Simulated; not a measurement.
**Run report: Lu, single-point calculation**

System: Lu (P6₃/mmc, 2 atoms in the cell).
Method: DFT, PBE, plane waves, PAW, no spin polarisation.

Figures and captions count atoms from 1; the log counts them from 0 in places.

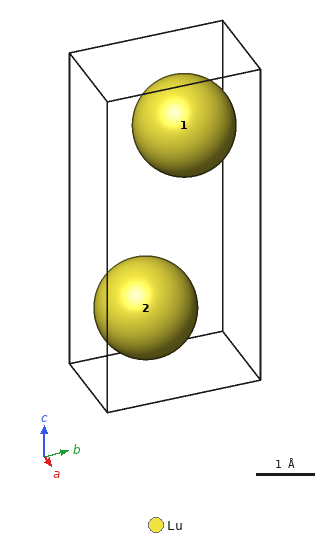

Figure 1. The input geometry (spheres-only view of the cell of the calculation, seen slightly off an axis; atoms are numbered from 1 in the order of the input). An atom can appear more than once, as a periodic image.

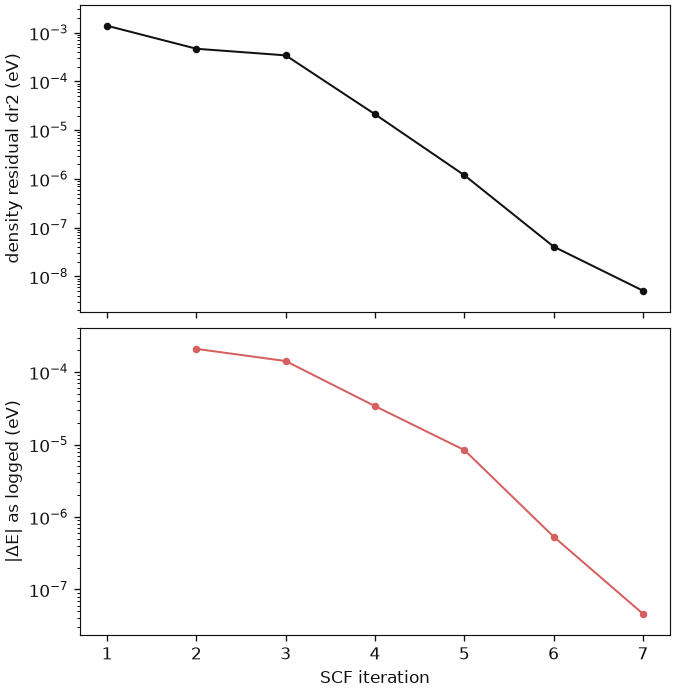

Figure 2. Convergence of the self-consistent field: density residual dr2 and size of the energy change against the SCF iteration. The residual falls at every step.

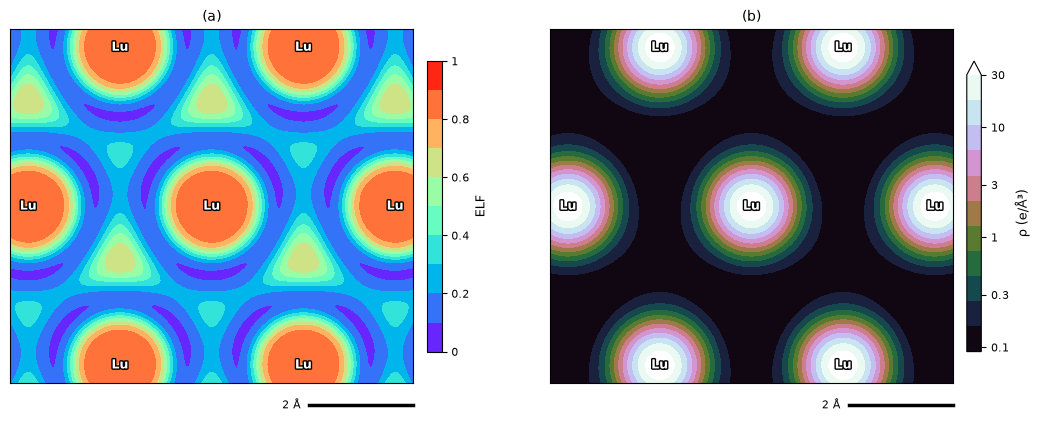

Figure 3. (a) electron localisation function; (b) valence electron density on the (001) plane of the conventional cell. The section cuts through Lu sites. Lu–Lu (3.51 Å): ρ is about 0.11 e/Å³ halfway; the ELF is about 0.25 at the midpoint; no localised pair between them. Away from the nuclei the density in this plane falls to 0.09 e/Å³ at its lowest. The strong features right at Lu lie inside the PAW spheres (semicore, d or f shells) and say nothing about bonding. Core electrons are frozen (PAW), so the fields are smoothed inside the atomic spheres.

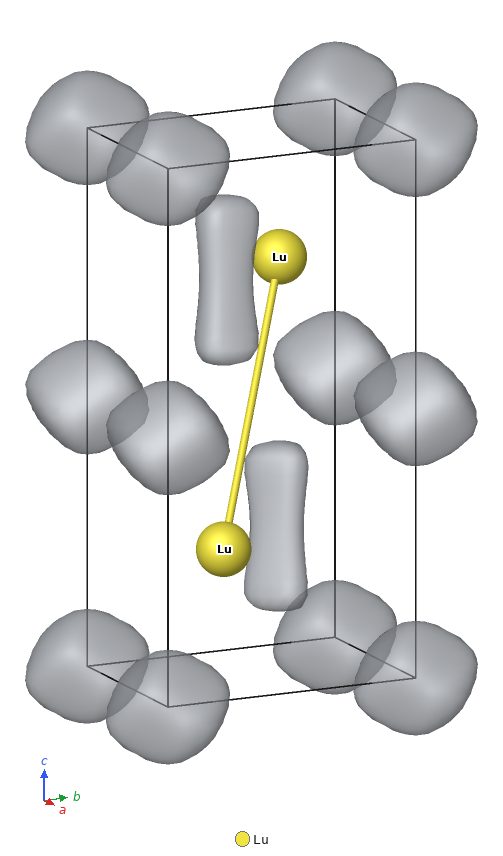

Figure 4. Isosurface of the ELF at 0.6 (grey), seen slightly off an axis. Only the valence region is drawn (cores and ρ < 0.01 e/Å³ removed). Sticks mark near contacts. The outline is the cell set on symmetry axes. Profiles from the grid: Lu–Lu (3.44 Å): the ELF is about 0.20 at the midpoint; no localised pair between them. Lu–Lu (3.51 Å): the ELF is about 0.25 at the midpoint (no shared electron pair).

The input and output of the run follow.

Input
```yaml
crystal:
  lattice:
    - [3.510000557023, 0.0, 0.0]
    - [-1.755000278512, 3.03974964968, 0.0]
    - [0.0, 0.0, 5.5633508829]
  atoms:
    - { symbol: Lu, position: [0.3333333333333, 0.6666666666667, 0.75] }
    - { symbol: Lu, position: [0.6666666666667, 0.3333333333333, 0.25] }
basis:
  ecutwfc: 420
  ecutrho_ratio: 4
kpoints:
  mp_grid: { grid: [12, 12, 6] }
hamiltonian:
  xc: pbe
scf:
  occupations: { method: gaussian, width: 0.05 }
  eigensolver: { kind: davidson }
  lower_state_search: light
output:
  forces: true
  stress: true
  write_density: true
  write_potential: true
  elf: true
  volumetric_format: npy
```

Launch command:
```bash
dft run input.yaml --threads 4 --pin off --max-ram 9216MiB --backend cpu --events-out ev --progress --plain --runs-dir out
```

Output
```
band count auto-derived: 31 (N_el = 50.0; filled up to band 25; 30 by the electrons, moments and atoms)
Engine: dft, aarch64-unknown-linux-gnu
Pseudopotentials: kind: paw
Pseudopotential: Lu, paw, valence charge 25, recommended cutoff 420 eV (normal), Lu.paw
Functional definition: PBE
  parameter kappa = 0.804
  parameter beta = 0.06672455060314922
  exchange = pbe_x(kappa = kappa, mu = beta*pi^2/3)
  correlation = pbe_c(beta = beta)
Crystal: 2 atoms, lattice volume = 59.358 Å³
Basis set: ecut = 420 eV, 1141 PW (Γ), exchange–correlation on 48×48×80 points (8 copies of the dense FFT grid, shifted against one another)
Bands: 31, of which v1, the nominal top of the filled ones, is band 25 counted from 1 (24 counted from 0)
Symmetry: 24 space group operations
Space group: P63/mmc (ITA 194), of the structure as read, at distance tolerance 3.9e-5 Å
k-points: 76 of 864
Non-local potential: Lu, projectors of the file, l = 0: 3, l = 1: 2, l = 2: 2, l = 3: 3
PAW form: soft (Blöchl's): semilocal exchange-correlation on the pseudo side does not see the compensation charge
PAW one-centre angular grid: Lu, 590 points (default); XC on 64 Gauss nodes
Initial density: superposition of atomic densities (neutral atoms: chi_scale 0, normalization atom), corrected by the library's trained network
Initial wavefunctions: pseudopotential atomic-orbital guess
Functional: x = pbe(κ = 0.804, μ = 0.2195149727645171), c = pbe(β = 0.06672455060314922)
SCF iter   1: F=—  HF=-29464.846983 eV  |F-HF|=—  |Δ(HF+E_count)|=         —  Δρ=1.92e-3  dr2=1.39e-3  ethr=1.77e-3  ⟨swp⟩=5.9  Hψ=9161  notcnv=0
preconditioner: auto → Kerker (q_TF=auto, 2.651 Å⁻¹)  [metal: Δε(μ)=0.021 eV  Ē_g=12.676 eV  σ=0.050 eV  W_gap=0.23  n_scr=22 (ndim 8)  ℏωp=32.7 eV  f_vac=0.000  D(μ)=3.35/eV (n_scr^D=34)]
SCF iter   2: F=—  HF=-29464.847192 eV  |F-HF|=—  |Δ(HF+E_count)|=   2.09e-4  Δρ=1.05e-3  dr2=4.69e-4  ethr=2.77e-6  ⟨swp⟩=4.3  Hψ=7549  notcnv=0
SCF iter   3: F=—  HF=-29464.847049 eV  |F-HF|=—  |Δ(HF+E_count)|=   1.42e-4  Δρ=8.03e-4  dr2=3.43e-4  ethr=9.38e-7  ⟨swp⟩=4.0  Hψ=5858  notcnv=0
iter 4 solved again at ethr=5.06e-8 eV; its pass at ethr=6.86e-7 eV (dr2=2.53e-5 eV) is discarded
SCF iter   4: F=—  HF=-29464.847016 eV  |F-HF|=—  |Δ(HF+E_count)|=   3.39e-5  Δρ=2.14e-4  dr2=2.12e-5  ethr=5.06e-8  ⟨swp⟩=4.0  Hψ=11534  notcnv=0
eigensolver tolerance schedule: the retry pair's looser diagonalisation over-reported the residual by 0.19 of it (diagonalisation noise at 0.21 of the residual, at the tolerance the schedule requests for it); recorded, not acted on — ethr = c·dr2/N_el stays at c = 1.0e-1
SCF iter   5: F=—  HF=-29464.847007 eV  |F-HF|=—  |Δ(HF+E_count)|=   8.40e-6  Δρ=6.12e-5  dr2=1.19e-6  ethr=4.25e-8  ⟨swp⟩=3.4  Hψ=5201  notcnv=0
SCF iter   6: F=—  HF=-29464.847007 eV  |F-HF|=—  |Δ(HF+E_count)|=   5.35e-7  Δρ=1.17e-5  dr2=4.07e-8  ethr=2.37e-9  ⟨swp⟩=4.7  Hψ=5953  notcnv=0
SCF iter   7: F=-29464.847007 eV  HF=-29464.847007 eV  |F-HF|=2.23e-9  |Δ(HF+E_count)|=   4.62e-8  Δρ=3.80e-6  dr2=5.08e-9  ethr=8.14e-11  ⟨swp⟩=4.4  Hψ=7241  notcnv=0
SCF 1 converged in 7 iterations: F = -29464.847007 eV  dr2 = 5.08e-9
  Residual-converged pass: ⟨swp⟩=7.4  Hψ=13150  notcnv=0  max |occ|·‖R‖ = 9.3e-9 eV (tolerance 1.0e-8 eV)  dr2=5.08e-9  dr2_onsite=1.34e-8  max |Δocc| = 4.3e-9
  greatest PAW one-centre occupation: 0.998 electrons in one spin orbital (limit 2), on the Lu atom at site 1 (counted from 0), in its partial waves of l = 0
SCF converged after 7 iterations
Free energy (F): -29464.847007 eV
Harris-Foulkes:  -29464.847007 eV  (|F-HF|=2.23e-9)
Internal energy: -29464.842822 eV  (E = F + TS)
E sigma→0 (E₀):  -29464.844914 eV
Entropy (-TS):   -0.004185 eV (-2.092 meV/atom)
Fermi energy:    13.423115 eV
--- Per-component energies (eV) ---
  E_band       = -23.902187
  E_kinetic    = 834.627762
  E_local      = -13548.148050  (includes V_loc(G=0)·N_el)
  E_nonlocal   = 1153.247577
  E_hartree    = 5673.210672
  E_xc         = -435.061552
  E_vxc        = -514.809392  (∫ρ·V_xc dr)
  E_paw        = -14748.527968  (= ΣΔE_a)
  E_vpaw       = 704.759015  (= ΣTr[D̂ρ^β])
  E_aug_tail   = 0.000072  (compensation charges beyond the density's cutoff)
  E_ewald      = -8394.191335
  E_smearing   = -0.004185  (= −TS)
  E_closure    = 0.000000  (closes the sum)
  Σ components = -29464.847007   (vs F -29464.847007, Δ=0.00e0)
--- Forces (eV/Å), atoms counted from 1 ---
  atom   1  Lu    -0.00000000    -0.00000000     0.00000000
  atom   2  Lu     0.00000000     0.00000000     0.00000000
  max |Σ_I F_I| component: 1.85e-17 eV/Å
--- Stress (GPa, compression-positive) ---
       -0.583966       0.000000       0.000000
        0.000000      -0.583966      -0.000000
        0.000000      -0.000000      -1.738477
  P = ⅓ Tr σ = -0.9688 GPa (-9.688 kbar)
--- Band table (eV; the first three rows and the last of 76) ---
  k-point 0: bands = ["-42.7672", "-42.7365", "-13.7028", "-13.3050", "-13.3050", "-13.2311", "-13.2311", "-13.2072", "7.4489", "8.4346", "8.4385", "8.4464", "8.4720", "8.4720", "8.4795", "8.4795", "8.4878", "8.4878", "8.4955", "8.5204", "8.5204", "8.5359", "8.5395", "11.0180", "13.9361", "15.6280", "15.6280", "15.9018", "16.3176", "16.3176", "16.9178"]
  k-point 1: bands = ["-42.7651", "-42.7385", "-13.6712", "-13.3001", "-13.3001", "-13.2421", "-13.2361", "-13.2361", "7.6459", "8.4281", "8.4428", "8.4492", "8.4623", "8.4623", "8.4799", "8.4799", "8.4936", "8.4936", "8.4936", "8.5252", "8.5252", "8.5362", "8.5393", "10.7437", "13.9274", "15.5343", "15.5343", "15.6961", "16.1535", "16.1535", "17.2320"]
  k-point 2: bands = ["-42.7595", "-42.7442", "-13.5836", "-13.3360", "-13.2866", "-13.2866", "-13.2497", "-13.2497", "8.2082", "8.4266", "8.4348", "8.4562", "8.4562", "8.4634", "8.4669", "8.4669", "8.4875", "8.5111", "8.5111", "8.5290", "8.5290", "8.5368", "8.5386", "9.9935", "14.1054", "15.1771", "15.4584", "15.4584", "15.8246", "15.8246", "17.9212"]
  k-point 75: bands = ["-42.7343", "-42.7343", "-13.6020", "-13.6020", "-13.4906", "-13.4906", "-13.2959", "-13.2959", "8.4612", "8.4612", "8.4727", "8.4727", "8.4753", "8.4753", "8.4828", "8.4828", "8.4891", "8.4891", "8.4966", "8.4966", "8.5170", "8.5170", "12.8633", "12.8633", "12.9879", "12.9879", "13.7663", "13.7663", "16.7362", "16.7362", "18.6747"]
```

File rho_z.tsv
```
# z_ang	rho[e/angstrom^3]
# format = dft-planar-average/11
# lattice	3.510000557	0.000000000	0.000000000
# lattice	-1.755000279	3.039749650	0.000000000
# lattice	0.000000000	0.000000000	5.563350883
# sites	2
# site	71	-0.000000000	2.026499766	4.172513162
# site	71	1.755000279	1.013249883	1.390837721
0.000000	1.164348e-1
0.139084	1.197918e-1
0.278168	1.323491e-1
0.417251	1.618570e-1
0.556335	2.294894e-1
0.695419	3.779399e-1
0.834503	6.678806e-1
0.973586	1.151332e0
1.112670	1.796122e0
1.251754	2.400791e0
1.390838	2.655304e0
1.529921	2.400791e0
1.669005	1.796122e0
1.808089	1.151332e0
1.947173	6.678806e-1
2.086257	3.779399e-1
2.225340	2.294894e-1
2.364424	1.618570e-1
2.503508	1.323491e-1
2.642592	1.197918e-1
2.781675	1.164348e-1
2.920759	1.197918e-1
3.059843	1.323491e-1
3.198927	1.618570e-1
3.338011	2.294894e-1
3.477094	3.779399e-1
3.616178	6.678806e-1
3.755262	1.151332e0
3.894346	1.796122e0
4.033429	2.400791e0
4.172513	2.655304e0
4.311597	2.400791e0
4.450681	1.796122e0
4.589764	1.151332e0
4.728848	6.678806e-1
4.867932	3.779399e-1
5.007016	2.294894e-1
5.146100	1.618570e-1
5.285183	1.323491e-1
5.424267	1.197918e-1
```

Summary

```tsv
quantity	value
outcome	converged
space group (tolerance 0.01 Å)	P6₃/mmc (194)
electrons treated	50
free energy	−29464.8470 eV
Fermi energy	13.423 eV
pressure	−0.97 GPa
largest force (length of the vector)	under 0.001 eV/Å
hardware	4 threads of Arm Neoverse V2, 24 GiB of memory available, shared host
wall time	3 s (CPU time 11 s)
peak memory	0.4 GiB
```

Settings chosen away from the usual ones: scf.eigensolver.kind = "davidson", scf.lower_state_search = "light".
